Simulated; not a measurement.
# One shape, several levels: triplet InF

Wanted: a comparison of 6 runs (U-wB97X/STO-3G, UB2PLYP/STO-3G, UB3LYP/STO-3G, UPBE/STO-3G, RPA@PBE/STO-3G, UMP2/STO-3G) of triplet InF. 

Program for the calculation: unnamed code.

39 further runs of the same task are left out: 3 that didn't finish, 36 set aside as unsound or not needed.

## Step 1: The structure to begin with

The species is InF (2 atoms), meant as a triplet with charge 0. SMILES of the parent species: `[F][In]`. The coordinates come from a PBE0-D4/def2-TZVP relaxation. That shape belongs to the parent species and isn't relaxed for this state.

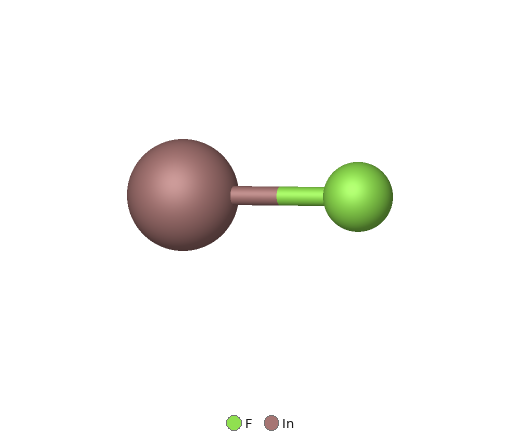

The structure, seen from a chosen angle (fluorine green, indium brown).

## Step 2: The energy at U-wB97X/STO-3G (run 1)

File run.yaml:

```yaml
crystal:
  periodic: [false, false, false]
  atoms:
    - {symbol: F, position_ang: [0.000000, 0.000000, 0.015910]}
    - {symbol: In, position_ang: [-0.000000, -0.000000, 2.009580]}
basis:
  gaussian: {orbitals: STO-3G}
magnetization: {spin_polarized: true, initial_magnetization: 2}
hamiltonian: {xc: {name: wB97X}}
accuracy: high
```

On the command line:

```sh
$ dft run run.yaml --threads 1 --pin off --max-ram 3480MiB --events-out events.jsonl --progress --plain --runs-dir runs
```

Output:

```text
Warning: RAYON_NUM_THREADS=1 ignored (pool sized by the plan → 1); use --threads N
Functional definition: wB97X
  name "wB97X"
  parameter omega = 0.3/bohr
  parameter cx = 0.157706
  parameter cx1 = 0.726479
  parameter cx2 = 1.04760
  parameter cx3 = -5.70635
  parameter cx4 = 13.2794
  parameter css1 = -4.33879
  parameter css2 = 18.2308
  parameter css3 = -31.7430
  parameter css4 = 17.2901
  parameter cos1 = 2.37031
  parameter cos2 = -11.3995
  parameter cos3 = 6.58405
  parameter cos4 = -3.78132
  exchange = spin_sum(e_x_unif_sr(omega)*poly(b97_u_x, 1 - cx, cx1, cx2, cx3, cx4)) + cx*exact_x_sr(omega)
      + exact_x_lr(omega)
  correlation = spin_sum(e_c_pw_same_spin*poly(b97_u_same, 1, css1, css2, css3, css4))
      + integral(e_c_pw_opposite_spin*poly(b97_u_opposite, 1, cos1, cos2, cos3, cos4))
564 factors; integrals over basis functions are off by at most 4.7e-9 eV
114 factors; integrals over basis functions are off by at most 5.9e-10 eV
mean field evaluation 1: about -157368.8085 eV, gradient 8.8e0 eV
mean field evaluation 2: about -157368.9630 eV, gradient 1.0e1 eV
mean field evaluation 4: about -157369.9371 eV, gradient 6.4e-1 eV
mean field evaluation 8: about -157369.9132 eV, gradient 2.2e-2 eV
mean field evaluation 16: about -157369.9133 eV, gradient 3.7e-5 eV
mean field -157369.91325474 eV, -5783.2376429534 hartree, gradient 9.1e-8 eV, S^2 2.004689; 1 other end points of the search recorded, 0 dependent functions left out
reference -157369.91325402 eV, -5783.2376429269 hartree; 30, 28 occupied and 2, 4 virtual orbitals, 564 factors
Total energy: -157369.91325402 eV, -5783.2376429269 hartree
```

It took 11 s on 1 thread of Arm Neoverse V2, shared host; peak memory 0.35 GiB.

## Step 3: A single-point energy at UB2PLYP/STO-3G (run 2)

File in.yaml:

```yaml
crystal:
  periodic: [false, false, false]
  atoms:
    - symbol: F
      position_ang: [0.000000, 0.000000, 0.015910]
    - symbol: In
      position_ang: [-0.000000, -0.000000, 2.009580]
basis:
  gaussian:
    orbitals: STO-3G
magnetization:
  spin_polarized: true
  initial_magnetization: 2
hamiltonian:
  xc: {name: B2PLYP}
correlation:
  frozen_orbitals: {F: 1, In: 18}
accuracy: high
```

On the command line:

```sh
$ dft run in.yaml --threads 1 --pin off --max-ram 3480MiB --events-out events.jsonl --progress --plain --runs-dir runs
```

Output:

```text
Warning: RAYON_NUM_THREADS=1 ignored (pool sized by the plan → 1); use --threads N
Functional definition: B2PLYP
  name "B2PLYP"
  parameter a = 0.53
  parameter c = 0.27
  exchange = (1 - a)*b88_x + a*exact_x
  correlation = (1 - c)*lyp_c + c*(mp2_os + mp2_ss)
564 factors; integrals over basis functions are off by at most 4.7e-9 eV
mean field evaluation 1: about -157349.2086 eV, gradient 8.7e0 eV
mean field evaluation 2: about -157349.2389 eV, gradient 8.7e0 eV
mean field evaluation 4: about -157350.2646 eV, gradient 9.6e-1 eV
mean field evaluation 8: about -157350.2971 eV, gradient 7.1e-2 eV
mean field evaluation 16: about -157350.2974 eV, gradient 1.7e-5 eV
mean field -157350.29741553 eV, -5782.5167741583 hartree, gradient 3.5e-8 eV, S^2 2.010380; 0 other end points of the search recorded, 0 dependent functions left out
19 core orbitals not correlated: weight in the atoms' cores, before any rotation towards them, 1.000 or more for the frozen orbitals, at most 0.000 for the correlated occupied ones
reference -157350.29743005 eV, -5782.5167746919 hartree; 11, 9 occupied and 2, 4 virtual orbitals, 564 factors
second order -1.55885251 eV of doubles, -0.00000000 eV of singles
Total energy: -157350.71832022 eV, -5782.5322421206 hartree
```

Run time: 2.5 s. Hardware: 1 thread of Arm Neoverse V2, shared host; peak memory 0.15 GiB.

Runs 3 to 5 aren't shown in full; the table further down has their settings and results.

## Step 4: The energy at UMP2/STO-3G (run 6)

File in.yaml:

```yaml
crystal:
  periodic: [false, false, false]
  atoms:
    - {symbol: F, position_ang: [0.000000, 0.000000, 0.015910]}
    - {symbol: In, position_ang: [-0.000000, -0.000000, 2.009580]}
basis:
  gaussian:
    orbitals: STO-3G
magnetization:
  spin_polarized: true
  initial_magnetization: 2
correlation:
  method: mp2
  frozen_orbitals: {F: 1, In: 18}
accuracy: high
```

On the command line:

```sh
$ dft run in.yaml --threads 1 --pin off --max-ram 3480MiB --events-out events.jsonl --progress --plain --runs-dir runs
```

Output:

```text
Warning: RAYON_NUM_THREADS=1 ignored (pool sized by the plan → 1); use --threads N
Functional definition: HF
  name "HF"
  exchange = exact_x
  correlation = 0
564 factors; integrals over basis functions are off by at most 4.7e-9 eV
mean field evaluation 1: about -157301.9758 eV, gradient 9.2e0 eV
mean field evaluation 2: about -157302.0450 eV, gradient 9.1e0 eV
mean field evaluation 4: about -157303.3984 eV, gradient 1.4e0 eV
mean field evaluation 8: about -157303.4573 eV, gradient 6.0e-2 eV
mean field evaluation 16: about -157303.4550 eV, gradient 2.5e-8 eV
mean field evaluation 32: about -157301.8253 eV, gradient 6.6e-4 eV
mean field evaluation 64: about -157302.2061 eV, gradient 1.5e0 eV
mean field evaluation 96: about -157301.7305 eV, gradient 1.7e-1 eV
mean field -157303.45502203 eV, -5780.7953479482 hartree, gradient 2.5e-8 eV, S^2 2.016494; 10 other end points of the search recorded, 0 dependent functions left out
19 core orbitals not correlated: weight in the atoms' cores, before any rotation towards them, 1.000 or more for the frozen orbitals, at most 0.000 for the correlated occupied ones
reference -157303.45502203 eV, -5780.7953479482 hartree; 11, 9 occupied and 2, 4 virtual orbitals, 564 factors
second order -0.80987298 eV of doubles, -0.00000000 eV of singles
Total energy: -157304.26489500 eV, -5780.8251102311 hartree
```

Wall time 1.7 s (1 thread of Arm Neoverse V2, shared host); peak memory 0.1 GiB.

## Step 5: All runs side by side

```csv
run,level,frozen core orbitals,energy (Eh),⟨S²⟩,wall time
1,U-wB97X/STO-3G,–,-5783.237643,2.005,11 s
2,UB2PLYP/STO-3G,19,-5782.532242,2.010,2.5 s
3,UB3LYP/STO-3G,–,-5783.084321,2.003,2.9 s
4,UPBE/STO-3G,–,-5782.411632,2.003,7.8 s
5,RPA@PBE/STO-3G,19,-5780.875657,2.003,11 s
6,UMP2/STO-3G,19,-5780.825110,2.016,1.7 s
```

## Step 6: Summary of results

```
                                           quantity           value
                                run 6: total energy  -5780.82511 Eh
run 6: correlation energy (19 core orbitals frozen)       -29.8 mEh
           run 6: ⟨S²⟩ of the reference determinant           2.016
```

What this shows: Totals of different functionals can't be ranked against each other. In runs 1, 2, 3, 4, 5, 6 the basis is minimal, so the values are rough. In runs 1, 2, 3, 4, 5, 6 relativity is left out where basis or elements ask for it. All runs together took 36 s, the longest 11 s.
